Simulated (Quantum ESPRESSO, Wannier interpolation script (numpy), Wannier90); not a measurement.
# Berry curvature and Hall response of 1T MoBr2 monolayer, part 3 of 3

Wanted: a Wannier model of 1T MoBr2 monolayer with spin–orbit coupling, checked against the run, and its Hall response.

Quantum ESPRESSO and Wannier90; PBE, plane waves, spinors with spin–orbit coupling; Wannier interpolation.

So far. Step 3 (Relaxation): Over 6 geometries the lattice constant goes from 3.725 to 3.721 Å and the thickness between the outer atoms from 3.07 to 3.08 Å; the total force ends at 0.014 eV/Å. Step 4 (SCF on spinors): The run ends ferromagnetic, in the typed pattern.

### 11. Berry-phase sums

Level of this step: Wannier interpolation of PBE plane-wave DFT on spinors with spin-orbit coupling, PseudoDojo norm-conserving fully relativistic potentials; rigid bands, intrinsic parts; majority spin along the axis (Wannier interpolation script (numpy)).

The Berry curvature peaks sharply where spin–orbit coupling splits states near the Fermi energy, so the sum is repeated on finer meshes, and a temperature smooths the occupation step.

A script takes Wannier90's subspace and gauge as they are, with no iterations of its own, and reads the exact spin matrices. Pairs of states closer than 0.02 eV are damped in the spin and orbital sums (the key broadening serves the optics alone). Meshes are rounded to multiples of the Wannier mesh, and the results are averaged over the point group, which imposes its zeros and equalities. The cell holds 16.2 Å along the normal, vacuum included. Logs give S/cm of that cell; tables and results give the sheet's conductance, and components with a current or field along the normal have no meaning. The axis is that of the majority spin, which the programs print as a positive magnetization.

berry.in reads:

```
seed = w
model = wannier90
reduce_mesh = true
fermi_energy = 1.25916
temperature = 100
threads = 4
electrons = 20
moments = 0.000 -0.000 1.536  0.000 -0.000 0.016  0.000 -0.000 0.016
meshes = 52 52 1  108 108 1  164 164 1
outer_window = -16.43 18.61
frozen_window = -16.43 3.4
broadening = 0.05
plane = -0.5 -0.5 -0.0  1 0 0  0 1 0
plane_points = 61
node_window = 0.2
node_mesh = 14
filled_bands = 20
```

On the command line:

```console
$ python berry.py berry.in
```

The log of the run:

```text
Wannier interpolation of Berry-phase quantities

 bands 94, functions 28, k-points 16 (4 4 1), neighbours 8
 states in the outer window: 78 to 93; frozen: 25 to 27
 subspace: Omega_I = 34.4476 A^2 [...]; least singular value of the projections 2.26e-01; [...]; share on the trial orbitals 0.9692
 total spread 39.4675 A^2
   n      centre (A)                     spread (A^2)
   1    0.0000    0.0000    8.0800     3.1483
   2    0.0000    0.0000    8.0800     2.4130
   3    0.0000    0.0000    8.0800     1.3974
   4    0.0000    0.0000    8.0800     1.8434
   5    0.0000    0.0000    8.0800     1.4284
   6    0.0000    0.0000    8.0800     1.5335
[...]
sums are averaged over 12 operations of the point group (6 with time reversal)
 Fermi level of the model for 20 electrons at 100 K: 1.2667 eV (+8 meV from the typed one)
 model ready after 1 s

 anomalous Hall conductivity at the Fermi level (S/cm)
   mesh            T = 0: yz          zx          xy    |  T: yz          zx          xy       seconds   points summed
   52   52    1          0.0         0.0        90.6  |         0.0         0.0        97.6       1.1      2704
  108  108    1          0.0         0.0        78.6  |         0.0         0.0        82.8       0.5      1200
  164  164    1          0.0         0.0        76.4  |         0.0         0.0        82.9       1.1      2576
 mesh 52 52 1: spin Hall z:xy x:yz y:zx      41.4      -2.3      -1.4; orbital    -506.0    -106.8     457.3; Nernst   0.000   0.000   0.366
 mesh 108 108 1: spin Hall z:xy x:yz y:zx      34.6      -2.3      -1.6; orbital    -499.0    -106.8     453.3; Nernst   0.000   0.000   0.369
 mesh 164 164 1: spin Hall z:xy x:yz y:zx      34.7      -2.3      -1.6; orbital    -499.6    -106.8     453.6; Nernst   0.000   0.000   0.375
 largest part removed by the averaging on the shifted mesh 52 52 1 (noise of model and mesh): ahc 0, shc 3, ohc 7

 at the Fermi level, T = 100 K: states below 20.000, density of states 1.016 /eV a cell
 anomalous Nernst conductivity yz zx xy (A/(m K)):     0.000     0.000     0.375
 plasma energies xx yy zz (eV):    1.925    1.925    0.000
 spin moment of the model (muB):    0.000    0.000    1.994
 orbital moment about the atoms (muB):   0.0000   0.0000   0.0107
 spin Hall conductivity ((hbar/e) S/cm); rows current, columns field
   x        -0.4        0.0        0.0
             0.0        0.4       -2.3
             0.0        1.6        0.0
   y         0.0        0.4        2.3
             0.4        0.0        0.0
            -1.6        0.0        0.0
   z         0.0       34.7        0.0
           -34.7        0.0        0.0
             0.0        0.0        0.0
 orbital (atom-centred) Hall conductivity ((hbar/e) S/cm); rows current, columns field
   x      -118.3        0.0        0.0
             0.0      118.3     -106.8
             0.0     -453.6        0.0
   y         0.0      118.3      106.8
           118.3        0.0        0.0
           453.6        0.0        0.0
   z         0.0     -499.6        0.0
           499.6        0.0        0.0
             0.0        0.0        0.0
[...]
curvature map on 61 x 61 points: largest |Omega| x y z (A^2)        0.5        0.4      167.5

 touching points of neighbouring bands within 0.2 eV: 0 found (0 s; the search isn't exhaustive)
    k (fractional)              lower band  E-EF (eV)  Chern number

 hybrid Wannier centres of the lowest 20 bands of the model
   normal  place   least direct gap (eV)   Chern number
   b3      0.0          0.010                  2

 done after 6 s
```

Wall time 6.7 s (4 threads of Arm Neoverse V1, shared host); peak memory 0.14 GiB.

The model follows the run's bands within 1.5 eV of the Fermi energy to 17 meV r.m.s. and 83 meV at worst, inside the 50 and 400 meV that were set as limits.

On the meshes from coarse to fine the Hall conductance at 100 K reads 0.407, 0.345 and 0.346 e²/h. The last step changes it by under 1 %.

On the meshes from coarse to fine the spin Hall component z:xy at 100 K reads 0.173, 0.144 and 0.145 (hbar/e) e²/h. The last step changes it by under 1 %.

Hybrid Wannier centre against k along the second vector; 7 of 20 lines; values in fraction of the first vector:

```tsv
k along the second vector	1	2	3	4	5	6	7
0.0	0.222	0.24	0.302	0.325	0.339	0.362	0.421
0.2	0	0.004	0.211	0.24	0.282	0.303	0.337
0.4	0.001	0.003	0.217	0.236	0.297	0.326	0.371
0.6	0.001	0.0380	0.215	0.236	0.297	0.327	0.37
0.8	0.005	0.22	0.24	0.301	0.315	0.347	0.356
1.0	0.222	0.24	0.302	0.325	0.339	0.362	0.421
```

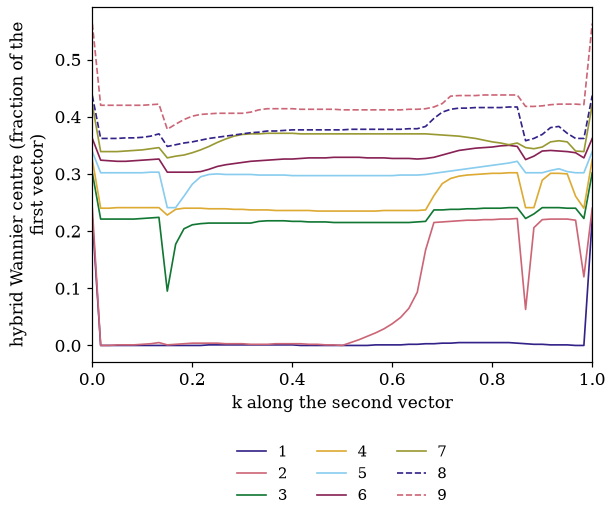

Hybrid Wannier centre against k along the second vector.

The lowest 20 bands of the model come within 10 meV of the next, too close against the model's miss for its index to be trusted.

T = 100 K, mesh [164, 164, 1]. Table of anomalous Hall conductivity, xy by shift of the Fermi energy, zero at the neutral filling:

```tsv
shift of the Fermi energy (eV)	anomalous Hall conductivity, xy (e²/h)
-1.50	-0.737
-1.25	0.058
-1.00	-0.003
-0.75	0.604
-0.50	0.269
-0.25	-0.141
0.00	0.346
0.25	-0.124
0.50	-0.053
0.75	-0.752
1.00	-0.307
1.25	-0.239
1.50	0.389
```

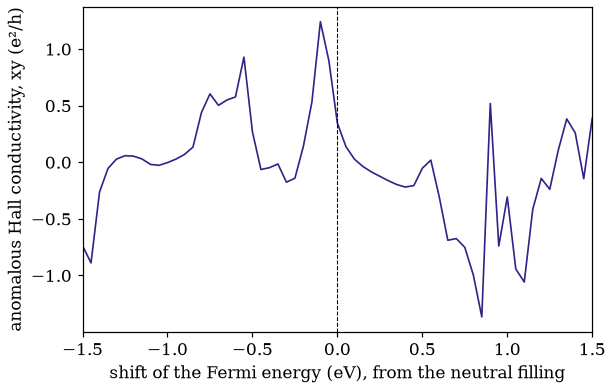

Anomalous Hall conductivity, xy against shift of the Fermi energy.

T = 100 K, mesh [164, 164, 1]. Spin Hall conductivity, z:xy against shift of the Fermi energy, zero at the neutral filling:

```tsv
shift of the Fermi energy (eV)	spin Hall conductivity, z:xy ((hbar/e) e²/h)
-1.4	0.124
-1.2	-0.0310
-1.0	-0.007
-0.8	-0.128
-0.6	-0.760
-0.4	-0.037
-0.2	0.048
0.0	0.145
0.2	-0.057
0.4	-0.123
0.6	-0.205
0.8	-0.615
1.0	-0.316
1.2	0.171
1.4	-0.174
```

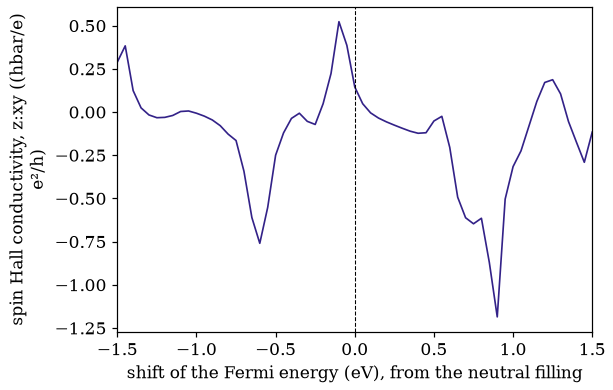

Spin Hall conductivity, z:xy against shift of the Fermi energy.

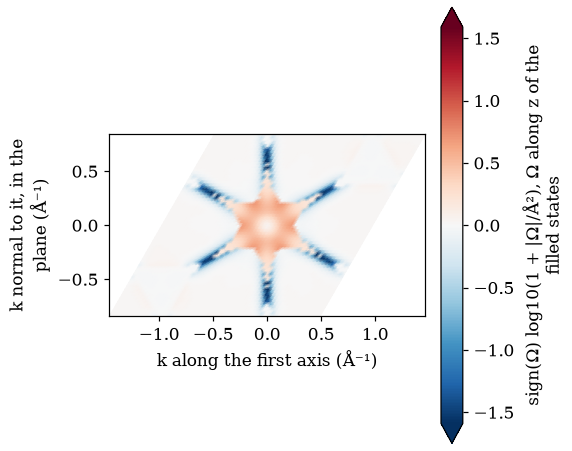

Sign(Ω) log10(1 + |Ω|/Å²), Ω along z of the filled states over k along [1.0, 0.0, 0.0] and k along [0.0, 1.0, 0.0].

### 12. Spin Hall conductivity by postw90

postw90 gives one component by its own formula, as a check of size and sign.

w.win reads:

```
(the same file with)
berry = true
berry_task = shc
shc_method = qiao
berry_kmesh = 48 48 1
shc_alpha = 1
shc_beta = 2
shc_gamma = 3
kubo_adpt_smr = false
kubo_smr_fixed_en_width = 0.05
fermi_energy_min = 0.2592
fermi_energy_max = 2.2592
fermi_energy_step = 0.1
```

On the command line:

```console
$ OMP_NUM_THREADS=1 mpirun -n 4 postw90.x w > shc.out
```

The log of the run:

```text
[excerpt: banners, tables of k-points and intermediate centres left out]
                                    SYSTEM
                                    ------
                              Lattice Vectors (Ang)
                    a_1     3.721287   0.000000   0.000000
                    a_2    -1.860643   3.222729   0.000000
                    a_3     0.000000   0.000000  16.160000
                   Unit Cell Volume:     193.80200  (Ang^3)
                        Reciprocal-Space Vectors (Ang^-1)
                    b_1     1.688444   0.974824  -0.000000
                    b_2     0.000000   1.949648   0.000000
                    b_3     0.000000  -0.000000   0.388811
 *----------------------------------------------------------------------------*
 |   Site       Fractional Coordinate          Cartesian Coordinate (Ang)     |
 +----------------------------------------------------------------------------+
 | mo   1   0.00000   0.00000   0.50000   |    0.00000   0.00000   8.08000    |
 | br   1   0.33333   0.66667   0.59518   |   -0.00000   2.14849   9.61805    |
 | br   2   0.66667   0.33333   0.40482   |    1.86064   1.07424   6.54195    |
 *----------------------------------------------------------------------------*
 *-------------------------------- POSTW90 -----------------------------------*
 |  Number of Wannier Functions               :                28             |
 |  Number of electrons per state             :                 1             |
 |  Scissor shift applied to conduction bands :             0.000             |
 |  Number of valence bands                   :       not defined             |
 |  Fermi energy     :      21 steps from    0.259 to    2.259 eV             |
 |  Output verbosity (1=low, 5=high)          :                 1             |
[... cut ...]
 | Completeness relation is fully satisfied [Eq. (B1), PRB 56, 12847 (1997)]  |
 +----------------------------------------------------------------------------+
 |                  b_k Vectors (Ang^-1) and Weights (Ang^2)                  |
 |                  ----------------------------------------                  |
 |            No.         b_k(x)      b_k(y)      b_k(z)        w_b           |
 |            ---        --------------------------------     --------        |
 +----------------------------------------------------------------------------+
 |                           b_k Directions (Ang^-1)                          |
 |                           -----------------------                          |
 |            No.           x           y           z                         |
 |            ---        --------------------------------                     |
 +----------------------------------------------------------------------------+
 Reading restart information from file w.chk :
 written on   at 23:54:56 ... done
 Reading overlaps from w.mmn in get_AA_R
 Computed and read Wannier centres different. This can happen for guiding_centres=T
 Reading spin matrices from w.spn in get_SS_R : Created
 Reading spin matrices from w.spn in get_SHC_R : Created
 Reading overlaps from w.mmn in get_SHC_R
 Properties calculated in module  b e r r y
   * Spin Hall Conductivity
     Qiao's SHC (Phys.Rev.B 98.214402)
     Fermi energy scan
 Calculation started
   k-points       wall      diff
 Interpolation grid: 48 48 1
 Using fixed smearing
       fixed smearing width    0.050 eV
 Output data files related to Spin Hall conductivity:
   * w-shc-fermiscan.dat
 All done: postw90 exiting
```

Hardware: 4 MPI ranks.

T = 0 K, mesh [48, 48, 1]. Spin Hall conductivity, z:xy against shift of the Fermi energy, zero at the Fermi energy typed for the model:

```tsv
shift of the Fermi energy (eV)	spin Hall conductivity, z:xy ((hbar/e) e²/h)
-1.000	0.003
-0.900	-0.041
-0.800	-0.121
-0.700	-0.327
-0.600	-0.74
-0.500	-0.271
-0.400	-0.038
-0.300	-0.001
-0.200	0.065
-0.100	0.392
0.000	0.135
0.100	0.03
0.200	-0.049
0.300	-0.092
0.400	-0.125
0.500	-0.097
0.600	-0.05
0.700	-0.514
0.800	-0.351
0.900	-0.917
1.000	-0.18
```

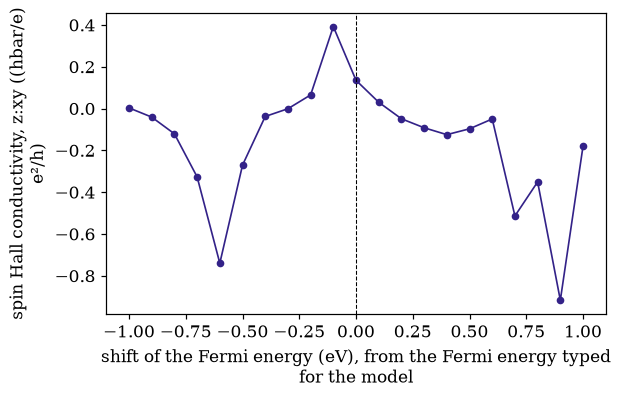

Spin Hall conductivity, z:xy, plotted against shift of the Fermi energy.

The scan is centred on the Fermi energy typed for the model. At zero temperature and on this coarse mesh it is a rough check: at zero shift it gives 0.135 against 0.145 from the script's dense sum.

### 13. Size in conductance quanta

The log gives 82.9 S/cm for a cell 16.16 Å high. A sheet's conductance is that value times the height: 82.9 S/cm × 16.16×10⁻⁸ cm = 1.340×10⁻⁵ S. One quantum is e²/h = 3.874×10⁻⁵ S, so the sheet carries 0.346 e²/h, whatever the vacuum.

### 14. Summary of results

```json
{"state": "ferromagnetic", "anomalous Hall conductivity at 100 K, σ_xy": "0.346 e²/h", "anomalous Nernst conductivity at 100 K": "0.61 nA/K, in doubt", "spin Hall conductivity z:xy (spin:current,field) at 100 K": "0.145 (hbar/e) e²/h", "Wannier functions": "28, miss along the path 17 meV r.m.s. near the Fermi energy"}
```

In words: At 100 K the intrinsic Hall conductivity of the sheet is 0.346 e²/h. The spin Hall conductivity z:xy is 0.145 (hbar/e) e²/h. In doubt: the Nernst value (not checked against a second model). A shift of the Fermi energy by ±0.1 eV moves the largest component between 0.028 and 1.24 e²/h, so doping, disorder or another functional can change it much. The curvature on the map reaches about 168 Å². In the results only the spin Hall component with the spin along the moments is given; where spin–orbit splittings are small, it also hangs on the damping of close pairs (0.02 eV here). Only the intrinsic part is computed; wherever there are carriers, scattering adds side-jump and skew parts of either sign. The typed magnetic state was kept; it was not shown to be the lowest, and a real sample may order otherwise. Without a Hubbard U, semilocal functionals describe the d shells of such compounds poorly.

[Logs and program files are shortened in this print: banners, set-up blocks, solver, clock and traceback lines can be left out without a mark of their own.]

[Logs are printed without paths, hosts, clocks, repeated set-up lines and the standing remarks that a program may print on its own settings, such as how far it seeks lower states.]

[Hosts, paths, dates, database ids (printed as entryN), source tags and the programs' standing remarks are cut or masked in the printed files.]

[Where a cell is said to come from a database of computed structures, the database is the Materials Project.]

[Lattice constants of own cells that a recipe calls measured were typed without a cited source.]

[This study's Quantum ESPRESSO runs used version 7.5.]
